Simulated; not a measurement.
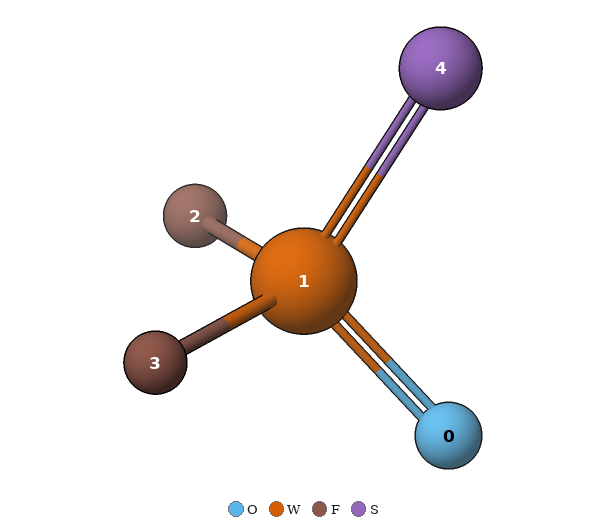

The picture shows the input geometry. Atoms are numbered from 0, in the order of the input.

Input:

```yaml
crystal:
  periodic: [false, false, false]
  atoms:
    - {symbol: O, position_ang: [-0.715575, -0.490795, 1.474038]}
    - {symbol: W, position_ang: [0.017029, -0.094450, 0.006034]}
    - {symbol: F, position_ang: [1.815870, -0.491067, 0.112199]}
    - {symbol: F, position_ang: [-0.850995, -0.990346, -1.353492]}
    - {symbol: S, position_ang: [-0.216430, 1.993057, -0.280280]}
basis:
  gaussian: {orbitals: def2-SVP}
hamiltonian: {xc: {name: BLYP}, dispersion: d4}
md: {timestep: 0.5 fs, n_steps: 50, ensemble: nve, temperature: 1500, initial_velocities: maxwell_boltzmann, seed: 600}
```

Command:

```sh
dft run in.yaml --threads 4 --pin off --events-out ev --progress --plain --max-ram 10444MiB
```

Output (its end):

```
mean field -20137.51388971 eV, -740.0399857498 hartree, gradient 1.2e-5 eV, S^2 0.000000; 0 other end points of the search recorded, 0 dependent functions left out
the calculation of the forces begins
reference -20137.51426275 eV, -740.0399994587 hartree; 28, 28 occupied and 64, 64 virtual orbitals, 951 factors
951 factors; their error is unknown
mean field -20137.51388971 eV, -740.0399857498 hartree, gradient 1.2e-5 eV, S^2 0.000000; 1 other end points of the search recorded, 0 dependent functions left out
the calculation of the forces begins
reference -20137.51426275 eV, -740.0399994587 hartree; 28, 28 occupied and 64, 64 virtual orbitals, 951 factors
md step    50: t =    25.00 fs  T =   561.2 K  F+E_penalty+E_count = -20137.80001179 eV  E_kin = 0.217623 eV  conserved = -20137.58238926 eV  (34 SCF iters, 5 dispersion substeps)
Total energy: -20137.80038483 eV, -740.0505142511 hartree
Atom 0 at    -0.614203    -0.679481     1.583658 Å, force     0.265890     1.421706    -1.724949 eV/Å
Atom 1 at    -0.023997    -0.068548     0.031337 Å, force     0.807502    -2.142849    -0.074059 eV/Å
Atom 2 at     1.791969    -0.616433    -0.028236 Å, force    -0.729773     0.710391     0.226657 eV/Å
Atom 3 at    -0.616656    -1.144110    -1.451468 Å, force    -0.147775     1.040198     1.029048 eV/Å
Atom 4 at    -0.156466     2.104096    -0.338796 Å, force    -0.195843    -1.029446     0.543303 eV/Å
Dipole moment:    -0.018472     0.043004    -0.128756 e Å
```

The run converged.

Cost: a run of the calculation behind this (5 atoms in its input) needed 44 s on 4 threads of Arm Neoverse V2. The host was shared with other jobs. The program was a development build.
